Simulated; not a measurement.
Geometry relaxation, with input and output: Ti8O3 (part 1 of 2)

- system: Ti8O3 (C2/m, 22 atoms in the cell)
- method: DFT PBE+U, scalar-relativistic, plane waves, PAW, Ueff = 4 eV on Ti d, no spin polarisation

The structure was built on a prototype by a generator; it need not be a known phase. It belongs to a series of runs on one base structure; here: 2 of 8 O atoms taken out at random, relaxed further on a centred mesh.

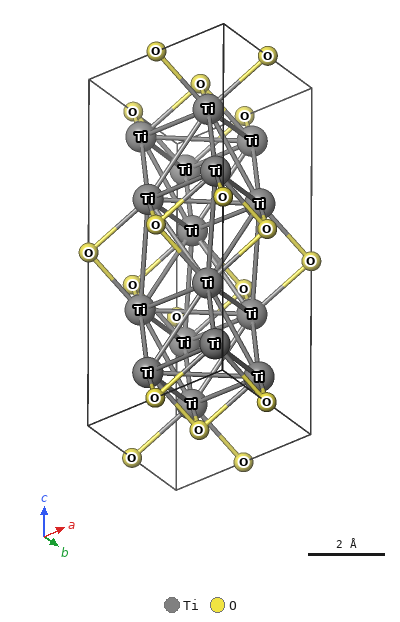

Fig. 1: The input geometry (ball-and-stick view of the cell of the calculation, seen at an oblique angle). An atom can appear more than once, as a periodic image.

Input file
```yaml
crystal:
  lattice:
    - [6.0132053038, -0.0207548791, 0.0159426142]
    - [-3.0245769043, 5.1977787449, -0.0157116638]
    - [0.0260210575, -0.0145879997, 9.6838920658]
  atoms:
    - { symbol: Ti, position: [0.3336556667, 0.1688560735, 0.1312925518] }
    - { symbol: Ti, position: [0.3326410464, 0.1678188366, 0.6312776248] }
    - { symbol: Ti, position: [0.3336289262, 0.6678306358, 0.1321124692] }
    - { symbol: Ti, position: [0.3320999445, 0.6693753114, 0.6343096003] }
    - { symbol: Ti, position: [0.8321028676, 0.169390027, 0.1343133627] }
    - { symbol: Ti, position: [0.8336368999, 0.1678348115, 0.6321072818] }
    - { symbol: Ti, position: [0.8325810204, 0.6677613561, 0.1312512211] }
    - { symbol: Ti, position: [0.8336915366, 0.6688598195, 0.6312730159] }
    - { symbol: Ti, position: [0.1670074163, 0.3334523398, 0.3695256517] }
    - { symbol: Ti, position: [0.1680812358, 0.3345200354, 0.8694844355] }
    - { symbol: Ti, position: [0.1670645058, 0.8344477005, 0.368655176] }
    - { symbol: Ti, position: [0.1686219896, 0.8329347801, 0.8664637181] }
    - { symbol: Ti, position: [0.668608931, 0.3329453701, 0.3664639517] }
    - { symbol: Ti, position: [0.6670848812, 0.3344698411, 0.8686933324] }
    - { symbol: Ti, position: [0.6680771548, 0.8344915127, 0.3694959883] }
    - { symbol: Ti, position: [0.6670545142, 0.8334880142, 0.8695021918] }
    - { symbol: O, position: [0.5003038445, 0.501150469, 0.0003852711] }
    - { symbol: O, position: [0.5003332595, 0.0011628116, 0.0004037281] }
    - { symbol: O, position: [0.5003572594, 0.0011677355, 0.5003802781] }
    - { symbol: O, position: [0.0003702167, 0.5011575736, 0.0003802029] }
    - { symbol: O, position: [0.0003379849, 0.5011627598, 0.5003943513] }
    - { symbol: O, position: [0.0003724055, 0.0011954561, 0.5004052953] }
  symmetry: { detect: false }
basis:
  ecutwfc: 420
kpoints:
  mp_grid: { grid: [4, 4, 2] }
hamiltonian:
  xc: pbe
  hubbard: { sites: [{ species: Ti, l: d, u_eff: 4.0 }] }
scf:
  occupations: { method: gaussian, width: 0.1 }
  lower_state_search: "off"
output:
  forces: true
  stress: true
  eigenvalues: true
relax:
  adjacent_minimum: "off"
  f_tol: 0.04
  max_steps: 25
  cell: { stress_tol: 0.3 }
```

Machine: 4 threads of Arm Neoverse V2, 24 GiB of memory available, shared host.

Command:
```bash
dft run input.yaml --threads 4 --pin off --max-ram 9216MiB --backend cpu --events-out ev --progress --plain --runs-dir out
```

What the program printed
```
Ti: projections on atomic orbitals take those of the free atom [Ne] 3s2 3p6 3d2 4s2, of charge +0.00 (hamiltonian.pseudopotentials.projection_atoms); the dataset's partial waves leave at most 4.1e-7 of an orbital's norm unspanned inside its sphere
O: projections on atomic orbitals take those of the free atom [He] 2s2 2p4, of charge +0.00 (hamiltonian.pseudopotentials.projection_atoms); the dataset's partial waves leave at most 1.9e-8 of an orbital's norm unspanned inside its sphere
Engine: dft, aarch64-unknown-linux-gnu
Pseudopotentials: kind: paw
Pseudopotential: Ti, paw, valence charge 12, recommended cutoff 420 eV (normal), Ti.paw
Pseudopotential: O, paw, valence charge 6, recommended cutoff 420 eV (normal), O.paw
Functional definition: PBE
  parameter kappa = 0.804
  parameter beta = 0.06672455060314922
  exchange = pbe_x(kappa = kappa, mu = beta*pi^2/3)
  correlation = pbe_c(beta = beta)
Crystal: 22 atoms, lattice volume = 302.062 Å³
Basis set: ecut = 420 eV, 5853 PW (Γ), exchange–correlation on 90×90×144 points (8 copies of the dense FFT grid, shifted against one another)
Bands: 137, of which v1, the nominal top of the filled ones, is band 114 counted from 1 (113 counted from 0)
Symmetry: 1 space group operations
k-points: 20 of 32 (time reversal used)
Non-local potential: Ti, projectors of the file, l = 0: 3, l = 1: 2, l = 2: 3, l = 3: 1
Non-local potential: O, projectors of the file, l = 0: 2, l = 1: 2, l = 2: 1
PAW form: soft (Blöchl's): semilocal exchange-correlation on the pseudo side does not see the compensation charge
PAW one-centre angular grid: Ti, 590 points (default); XC on 64 Gauss nodes
PAW one-centre angular grid: O, 110 points (default); XC on 64 Gauss nodes
Initial density: superposition of atomic densities (chi_scale 0.1, normalization cell, long waves of neutral atoms under a Hubbard term (reshape's long-wave potential 0.14 eV rms, cloud 2.26 Å wide))
Initial wavefunctions: pseudopotential atomic-orbital guess
Functional: x = pbe(κ = 0.804, μ = 0.2195149727645171), c = pbe(β = 0.06672455060314922)
SCF iter   1: F=—  HF=-43371.947267 eV  |F-HF|=—  |Δ(HF+E_count)|=         —  Δρ=1.32e-1  dr2=1.07e2  ethr=3.10e-3  ⟨swp⟩=5.5  Hψ=11309  notcnv=0
preconditioner: auto → Kerker (q_TF=auto, 2.603 Å⁻¹)  [metal: Δε(μ)=0.013 eV  Ē_g=5.872 eV  σ=0.100 eV  W_gap=0.07  n_scr=98 (ndim 8)  ℏωp=21.4 eV  f_vac=0.000  D(μ)=13.36/eV (n_scr^D=110)]
SCF iter   2: F=—  HF=-43358.128902 eV  |F-HF|=—  |Δ(HF+E_count)|=    1.38e1  Δρ=5.06e-2  dr2=2.12e1  ethr=3.10e-3  ⟨swp⟩=4.0  Hψ=6256  notcnv=0  defer=237
SCF iter   3: F=—  HF=-43355.117836 eV  |F-HF|=—  |Δ(HF+E_count)|=    3.01e0  Δρ=2.83e-2  dr2=1.01e1  ethr=3.10e-3  ⟨swp⟩=3.3  Hψ=4515  notcnv=0  defer=218
SCF iter   4: F=—  HF=-43352.826131 eV  |F-HF|=—  |Δ(HF+E_count)|=    2.29e0  Δρ=1.48e-2  dr2=1.26e0  ethr=3.10e-3  ⟨swp⟩=3.2  Hψ=3821  notcnv=0  defer=218
SCF iter   5: F=—  HF=-43352.742271 eV  |F-HF|=—  |Δ(HF+E_count)|=   8.39e-2  Δρ=1.32e-2  dr2=8.20e-1  ethr=5.54e-4  ⟨swp⟩=3.2  Hψ=4407  notcnv=0  defer=204
SCF iter   6: F=—  HF=-43352.701618 eV  |F-HF|=—  |Δ(HF+E_count)|=   4.07e-2  Δρ=3.93e-3  dr2=3.71e-2  ethr=3.60e-4  ⟨swp⟩=2.5  Hψ=3225  notcnv=0  defer=204
SCF iter   7: F=—  HF=-43352.727419 eV  |F-HF|=—  |Δ(HF+E_count)|=   2.58e-2  Δρ=2.86e-3  dr2=3.55e-2  ethr=1.63e-5  ⟨swp⟩=2.5  Hψ=3709  notcnv=0  defer=204
SCF iter   8: F=—  HF=-43352.728223 eV  |F-HF|=—  |Δ(HF+E_count)|=   8.04e-4  Δρ=1.38e-3  dr2=7.79e-3  ethr=1.56e-5  ⟨swp⟩=2.0  Hψ=3345  notcnv=0  defer=204
SCF iter   9: F=—  HF=-43352.729508 eV  |F-HF|=—  |Δ(HF+E_count)|=   1.29e-3  Δρ=5.32e-4  dr2=7.02e-4  ethr=3.42e-6  ⟨swp⟩=2.0  Hψ=3113  notcnv=0  defer=204
SCF iter  10: F=—  HF=-43352.730047 eV  |F-HF|=—  |Δ(HF+E_count)|=   5.38e-4  Δρ=2.74e-4  dr2=2.64e-4  ethr=3.08e-7  ⟨swp⟩=3.0  Hψ=4971  notcnv=0  defer=204
SCF iter  11: F=—  HF=-43352.730082 eV  |F-HF|=—  |Δ(HF+E_count)|=   3.57e-5  Δρ=9.38e-5  dr2=3.14e-5  ethr=1.16e-7  ⟨swp⟩=3.2  Hψ=5657  notcnv=0  defer=204
SCF iter  12: F=—  HF=-43352.730335 eV  |F-HF|=—  |Δ(HF+E_count)|=   2.53e-4  Δρ=1.07e-4  dr2=5.57e-5  ethr=1.38e-8  ⟨swp⟩=3.5  Hψ=6018  notcnv=0  defer=204
SCF iter  13: F=—  HF=-43352.730334 eV  |F-HF|=—  |Δ(HF+E_count)|=   1.29e-6  Δρ=4.93e-5  dr2=8.29e-6  ethr=1.38e-8  ⟨swp⟩=2.1  Hψ=3129  notcnv=0  defer=203
SCF iter  14: F=—  HF=-43352.730337 eV  |F-HF|=—  |Δ(HF+E_count)|=   3.25e-6  Δρ=2.87e-5  dr2=2.28e-6  ethr=3.64e-9  ⟨swp⟩=2.0  Hψ=3646  notcnv=0  defer=203
SCF iter  15: F=—  HF=-43352.730338 eV  |F-HF|=—  |Δ(HF+E_count)|=   1.24e-6  Δρ=2.27e-5  dr2=2.61e-6  ethr=1.00e-9  ⟨swp⟩=3.8  Hψ=5770  notcnv=0  defer=203
SCF iter  16: F=—  HF=-43352.730338 eV  |F-HF|=—  |Δ(HF+E_count)|=   1.72e-7  Δρ=2.23e-5  dr2=2.40e-6  ethr=1.00e-9  ⟨swp⟩=2.1  Hψ=3304  notcnv=0  defer=203
SCF iter  17: F=-43352.730338 eV  HF=-43352.730338 eV  |F-HF|=2.26e-9  |Δ(HF+E_count)|=   1.46e-7  Δρ=5.21e-6  dr2=7.27e-8  ethr=4.39e-11  ⟨swp⟩=15.4  Hψ=14166  notcnv=0
SCF 1 converged in 17 iterations: F = -43352.730338 eV  dr2 = 7.27e-8
  greatest PAW one-centre occupation: 0.999 electrons in one spin orbital (limit 2), on the Ti atom at site 12 (counted from 0), in its partial waves of l = 0
relax step   1: F+E_penalty+E_count = -43352.73033821 eV  Δ(F+E_penalty+E_count) = +0.000e0 eV  max|allowed force component| = 7.387e-2 eV/Å  Δτ_max = 0.0000 Å  P = +0.132 GPa  Ω = 302.062 Å³  (17 SCF iters, dr2 threshold 1.00e-7 eV, accepted)
Crystal: 22 atoms, lattice volume = 302.217 Å³
Basis set: ecut = 420 eV, 5871 PW (Γ), exchange–correlation on 90×90×144 points (8 copies of the dense FFT grid, shifted against one another)
Initial density: handed on by an earlier stage of this run
Initial wavefunctions: those handed on with the density
iter 1 solved again at ethr=2.04e-6 eV; its pass at ethr=3.10e-3 eV (dr2=4.66e-3 eV) is discarded
SCF iter   1: F=—  HF=-43352.728213 eV  |F-HF|=—  |Δ(HF+E_count)|=         —  Δρ=1.10e-3  dr2=4.62e-3  ethr=2.04e-6  ⟨swp⟩=2.2  Hψ=15439  notcnv=0
preconditioner: auto → Kerker (q_TF=auto, 2.603 Å⁻¹)  [metal: Δε(μ)=0.025 eV  Ē_g=6.861 eV  σ=0.100 eV  W_gap=0.14  n_scr=96 (ndim 8)  ℏωp=21.4 eV  f_vac=0.000  D(μ)=10.70/eV (n_scr^D=96)]
SCF iter   2: F=—  HF=-43352.728083 eV  |F-HF|=—  |Δ(HF+E_count)|=   1.30e-4  Δρ=6.97e-4  dr2=2.02e-3  ethr=2.03e-6  ⟨swp⟩=1.9  Hψ=2967  notcnv=0
SCF iter   3: F=—  HF=-43352.728110 eV  |F-HF|=—  |Δ(HF+E_count)|=   2.69e-5  Δρ=6.76e-4  dr2=2.39e-3  ethr=8.86e-7  ⟨swp⟩=2.0  Hψ=3430  notcnv=0
SCF iter   4: F=—  HF=-43352.727909 eV  |F-HF|=—  |Δ(HF+E_count)|=   2.01e-4  Δρ=1.50e-4  dr2=6.78e-5  ethr=8.86e-7  ⟨swp⟩=2.0  Hψ=3267  notcnv=0
SCF iter   5: F=—  HF=-43352.728163 eV  |F-HF|=—  |Δ(HF+E_count)|=   2.54e-4  Δρ=8.80e-5  dr2=1.81e-5  ethr=2.97e-8  ⟨swp⟩=2.0  Hψ=3652  notcnv=0
SCF iter   6: F=—  HF=-43352.728177 eV  |F-HF|=—  |Δ(HF+E_count)|=   1.35e-5  Δρ=8.15e-5  dr2=2.79e-5  ethr=7.96e-9  ⟨swp⟩=2.4  Hψ=4166  notcnv=0
SCF iter   7: F=—  HF=-43352.728179 eV  |F-HF|=—  |Δ(HF+E_count)|=   2.14e-6  Δρ=3.77e-5  dr2=4.17e-6  ethr=7.96e-9  ⟨swp⟩=2.0  Hψ=3671  notcnv=0
SCF iter   8: F=-43352.728180 eV  HF=-43352.728180 eV  |F-HF|=3.73e-8  |Δ(HF+E_count)|=   1.51e-6  Δρ=1.41e-5  dr2=4.58e-7  ethr=2.20e-10  ⟨swp⟩=8.3  Hψ=11997  notcnv=0
SCF 2 converged in 8 iterations: F = -43352.728180 eV  dr2 = 4.58e-7
  greatest PAW one-centre occupation: 0.999 electrons in one spin orbital (limit 2), on the Ti atom at site 11 (counted from 0), in its partial waves of l = 0
relax step   2: F+E_penalty+E_count = -43352.72818023 eV  Δ(F+E_penalty+E_count) = +2.158e-3 eV  max|allowed force component| = 6.281e-2 eV/Å  Δτ_max = 0.0061 Å  P = +0.045 GPa  Ω = 302.217 Å³  energy of the carried Pulay correction = -2.461e-4 eV  (8 SCF iters, dr2 threshold 5.02e-7 eV, rejected (line search))
Crystal: 22 atoms, lattice volume = 302.264 Å³
Basis set: ecut = 420 eV, 5863 PW (Γ), exchange–correlation on 90×90×144 points (8 copies of the dense FFT grid, shifted against one another)
iter 1 solved again at ethr=2.02e-6 eV; its pass at ethr=3.10e-3 eV (dr2=4.61e-3 eV) is discarded
SCF iter   1: F=—  HF=-43352.733795 eV  |F-HF|=—  |Δ(HF+E_count)|=         —  Δρ=1.03e-3  dr2=4.53e-3  ethr=2.02e-6  ⟨swp⟩=2.3  Hψ=13093  notcnv=0
preconditioner: auto → Kerker (q_TF=auto, 2.603 Å⁻¹)  [metal: Δε(μ)=0.025 eV  Ē_g=6.864 eV  σ=0.100 eV  W_gap=0.14  n_scr=98 (ndim 8)  ℏωp=21.4 eV  f_vac=0.000  D(μ)=11.00/eV (n_scr^D=96)]
SCF iter   2: F=—  HF=-43352.733578 eV  |F-HF|=—  |Δ(HF+E_count)|=   2.17e-4  Δρ=6.55e-4  dr2=1.82e-3  ethr=1.99e-6  ⟨swp⟩=2.0  Hψ=3160  notcnv=0
SCF iter   3: F=—  HF=-43352.733486 eV  |F-HF|=—  |Δ(HF+E_count)|=   9.25e-5  Δρ=4.57e-4  dr2=1.24e-3  ethr=8.00e-7  ⟨swp⟩=2.0  Hψ=3319  notcnv=0
SCF iter   4: F=—  HF=-43352.733355 eV  |F-HF|=—  |Δ(HF+E_count)|=   1.30e-4  Δρ=1.47e-4  dr2=7.70e-5  ethr=5.43e-7  ⟨swp⟩=2.0  Hψ=3298  notcnv=0
SCF iter   5: F=—  HF=-43352.733377 eV  |F-HF|=—  |Δ(HF+E_count)|=   2.16e-5  Δρ=1.16e-4  dr2=5.07e-5  ethr=3.38e-8  ⟨swp⟩=2.0  Hψ=3694  notcnv=0
SCF iter   6: F=—  HF=-43352.733379 eV  |F-HF|=—  |Δ(HF+E_count)|=   2.73e-6  Δρ=5.12e-5  dr2=8.22e-6  ethr=2.23e-8  ⟨swp⟩=2.0  Hψ=3309  notcnv=0
SCF iter   7: F=—  HF=-43352.733628 eV  |F-HF|=—  |Δ(HF+E_count)|=   2.49e-4  Δρ=3.93e-5  dr2=4.45e-6  ethr=3.61e-9  ⟨swp⟩=2.0  Hψ=4962  notcnv=0
SCF iter   8: F=—  HF=-43352.733629 eV  |F-HF|=—  |Δ(HF+E_count)|=   1.01e-6  Δρ=1.64e-5  dr2=7.52e-7  ethr=1.95e-9  ⟨swp⟩=2.0  Hψ=3771  notcnv=0
SCF iter   9: F=—  HF=-43352.733630 eV  |F-HF|=—  |Δ(HF+E_count)|=   6.97e-7  Δρ=1.92e-5  dr2=1.85e-6  ethr=3.30e-10  ⟨swp⟩=3.0  Hψ=5699  notcnv=0
SCF iter  10: F=—  HF=-43352.733630 eV  |F-HF|=—  |Δ(HF+E_count)|=   2.07e-8  Δρ=7.85e-6  dr2=2.50e-7  ethr=3.30e-10  ⟨swp⟩=2.4  Hψ=4319  notcnv=0
SCF iter  11: F=—  HF=-43352.733630 eV  |F-HF|=—  |Δ(HF+E_count)|=   4.77e-8  Δρ=3.30e-6  dr2=3.42e-8  ethr=1.10e-10  ⟨swp⟩=2.0  Hψ=3345  notcnv=0
SCF iter  12: F=—  HF=-43352.733630 eV  |F-HF|=—  |Δ(HF+E_count)|=   1.47e-8  Δρ=2.24e-6  dr2=2.39e-8  ethr=1.50e-11  ⟨swp⟩=2.9  Hψ=5294  notcnv=0
SCF iter  13: F=—  HF=-43352.733630 eV  |F-HF|=—  |Δ(HF+E_count)|=   5.68e-9  Δρ=2.24e-6  dr2=2.76e-8  ethr=1.05e-11  ⟨swp⟩=2.0  Hψ=3337  notcnv=0
SCF iter  14: F=-43352.733630 eV  HF=-43352.733630 eV  |F-HF|=1.88e-9  |Δ(HF+E_count)|=  9.53e-10  Δρ=8.71e-7  dr2=3.01e-9  ethr=3.47e-12  ⟨swp⟩=3.6  Hψ=9033  notcnv=0
SCF 3 converged in 14 iterations: F = -43352.733630 eV  dr2 = 3.01e-9
relax step   3: F+E_penalty+E_count = -43352.73363010 eV  Δ(F+E_penalty+E_count) = -3.292e-3 eV  max|allowed force component| = 3.776e-2 eV/Å  Δτ_max = 0.0120 Å  P = +0.006 GPa  Ω = 302.264 Å³  energy of the carried Pulay correction = -3.209e-4 eV  (14 SCF iters, accepted)
Initial wavefunctions: pseudopotential atomic-orbital guess (no wavefunctions were taken with the density)
iter 1 solved again at ethr=3.07e-7 eV; its pass at ethr=3.10e-3 eV (dr2=7.00e-4 eV) is discarded
SCF iter   1: F=—  HF=-43352.733830 eV  |F-HF|=—  |Δ(HF+E_count)|=         —  Δρ=6.29e-5  dr2=3.02e-7  ethr=3.07e-7  ⟨swp⟩=4.2  Hψ=17239  notcnv=0
eigensolver tolerance schedule: the retry pair's looser diagonalisation over-reported the residual by 2314.53 of it (diagonalisation noise at 0.30 of the residual, at the tolerance the schedule requests for it); recorded, not acted on — ethr = c·dr2/N_el stays at c = 1.0e-1
preconditioner: auto → Kerker (q_TF=auto, 2.603 Å⁻¹)  [metal: Δε(μ)=0.023 eV  Ē_g=6.862 eV  σ=0.100 eV  W_gap=0.13  n_scr=98 (ndim 8)  ℏωp=21.4 eV  f_vac=0.000  D(μ)=10.99/eV (n_scr^D=96)]
SCF iter   2: F=—  HF=-43352.734096 eV  |F-HF|=—  |Δ(HF+E_count)|=   2.66e-4  Δρ=3.19e-5  dr2=8.04e-8  ethr=1.33e-10  ⟨swp⟩=3.0  Hψ=4467  notcnv=0
SCF iter   3: F=—  HF=-43352.734105 eV  |F-HF|=—  |Δ(HF+E_count)|=   8.73e-6  Δρ=4.26e-6  dr2=3.93e-8  ethr=3.52e-11  ⟨swp⟩=2.0  Hψ=3750  notcnv=0
SCF iter   4: F=-43352.734105 eV  HF=-43352.734105 eV  |F-HF|=1.46e-10  |Δ(HF+E_count)|=   7.28e-8  Δρ=1.01e-6  dr2=3.06e-9  ethr=3.47e-12  ⟨swp⟩=7.5  Hψ=9714  notcnv=0
SCF 4 converged in 4 iterations: F = -43352.734105 eV  dr2 = 3.06e-9
relax step   4: F+E_penalty+E_count = -43352.73410502 eV  Δ(F+E_penalty+E_count) = -4.749e-4 eV  max|allowed force component| = 3.778e-2 eV/Å  Δτ_max = 0.0000 Å  P = +0.008 GPa  Ω = 302.264 Å³  stress off target by 1.48e-1 GPa  SCF on the basis re-selected at this cell (its energy is not comparable with the rows above)  (4 SCF iters)
```

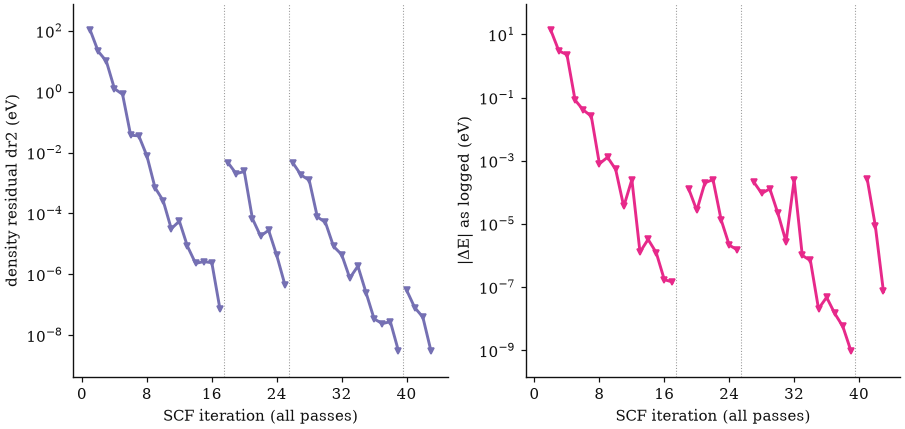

Fig. 2: Convergence of the self-consistent field: density residual dr2 and size of the energy change against the SCF iteration. The dotted lines part the SCF passes of the relaxation: geometry steps, rejected trials and re-solves on a re-selected basis. The passes take 17, 8, 14 and 4 iterations.

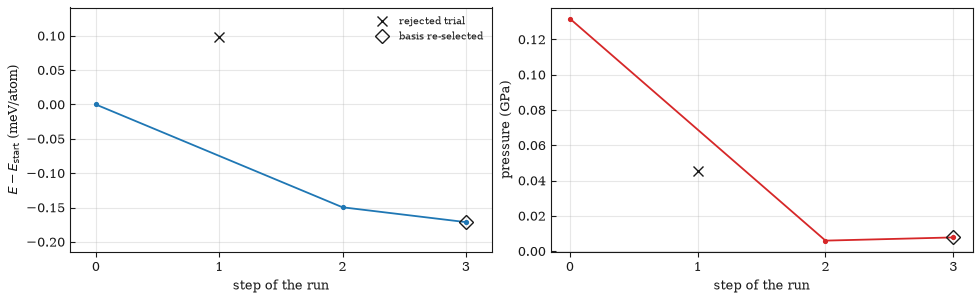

Fig. 3: Progress of the relaxation, step by step (the first geometry is step 0 here and step 1 in the log). After 2 geometry steps the energy has fallen by 0.1 meV per atom. The largest force component goes from 0.074 to 0.038 eV/Å. Pressure: 0.13 GPa at the start and 0.01 GPa at the end. The line search rejected the trial step at point 1 (counted from 0) and went back. The largest moves relative to the cell, 0.012 Å, are those of Ti4, Ti5, Ti12 and Ti13. O stays in place. A last SCF at the same geometry on a re-selected plane-wave basis shifts the energy by next to nothing (0.0 meV per atom). (Atoms are counted from 1 in the order of the input.)

```
basis re-selected at this cell: Δ(F+E_penalty+E_count) = -4.749e-4 eV, ΔP = +0.002 GPa vs the last step (what re-selecting the basis moved, of the pressure what is left beyond the Pulay correction that the steps carried, after the strain that the cell walked since its last selection, with what the two solves' SCF thresholds leave and, on support functions, any second-order correction that the steps lacked; it is no measure of the basis error at this ecutwfc). This SCF's stress stands 1.48e-1 GPa from its target on what of the cell is left free (relax.cell.stress_tol is 3.00e-1 GPa) and its largest allowed force component is 3.78e-2 eV/Å (relax.f_tol is 4.00e-2 eV/Å): within both
SCF converged after 4 iterations
Free energy (F): -43352.734105 eV
Harris-Foulkes:  -43352.734105 eV  (|F-HF|=1.46e-10)
Internal energy: -43352.679148 eV  (E = F + TS)
E sigma→0 (E₀):  -43352.706626 eV
Entropy (-TS):   -0.054957 eV (-2.498 meV/atom)
Fermi energy:    14.599631 eV
--- Per-component energies (eV) ---
  E_band       = -2399.230327
  E_kinetic    = 5398.635046
  E_local      = -14532.356298  (includes V_loc(G=0)·N_el)
  E_nonlocal   = 394.527812
  E_hartree    = 5876.183405
  E_xc         = -2007.942641
  E_vxc        = -2524.297597  (∫ρ·V_xc dr)
  E_hubbard    = 63.361156  (on-site DFT+U / exact-exchange correction)
  E_vhub       = 37.026168  (the Hubbard potential's part of the band-sum identity)
  E_paw        = -17696.160905  (= ΣΔE_a)
  E_vpaw       = -2925.147851  (= ΣTr[D̂ρ^β])
  E_aug_tail   = 0.016623  (compensation charges beyond the density's cutoff)
  E_ewald      = -20848.943347
  E_smearing   = -0.054957  (= −TS)
  E_closure    = 0.000000  (closes the sum)
  Σ components = -43352.734105   (vs F -43352.734105, Δ=0.00e0)
--- Forces (eV/Å), atoms counted from 1 ---
  atom   1  Ti     0.01116129     0.02832352     0.00659073
  atom   2  Ti    -0.01881543    -0.02380113     0.00627428
  atom   3  Ti     0.00652487    -0.00355380     0.03711003
  atom   4  Ti    -0.00573633     0.00334176    -0.00930451
  atom   5  Ti    -0.00600533     0.00282164    -0.00952044
  atom   6  Ti     0.00605626    -0.00350333     0.03778266
  atom   7  Ti    -0.01895406    -0.02322646     0.00725577
  atom   8  Ti     0.01128460     0.02822815     0.00635634
  atom   9  Ti    -0.01124029    -0.02815754    -0.00664610
  atom  10  Ti     0.01938096     0.02364436    -0.00647411
  atom  11  Ti    -0.00651362     0.00408549    -0.03723609
  atom  12  Ti     0.00576944    -0.00294319     0.00961939
  atom  13  Ti     0.00570090    -0.00329956     0.00934288
  atom  14  Ti    -0.00705841     0.00389911    -0.03776960
  atom  15  Ti     0.01885821     0.02395793    -0.00602155
  atom  16  Ti    -0.01124715    -0.02878816    -0.00685589
  atom  17  O      0.00049669    -0.00002490    -0.00003242
  atom  18  O      0.00020072    -0.00013756    -0.00022272
  atom  19  O     -0.00005038    -0.00017324     0.00013423
  atom  20  O     -0.00015459    -0.00000680     0.00019964
  atom  21  O      0.00021544    -0.00008811    -0.00008336
  atom  22  O      0.00013850    -0.00057725    -0.00052681
  max |Σ_I F_I| component: 2.76e-5 eV/Å
```

Time and hardware: the PBE+U cell relaxation behind this (22 atoms in its input) took 2.8 min on 4 threads of Arm Neoverse V2. The machine was shared, so the time is rough. The program was a development build.
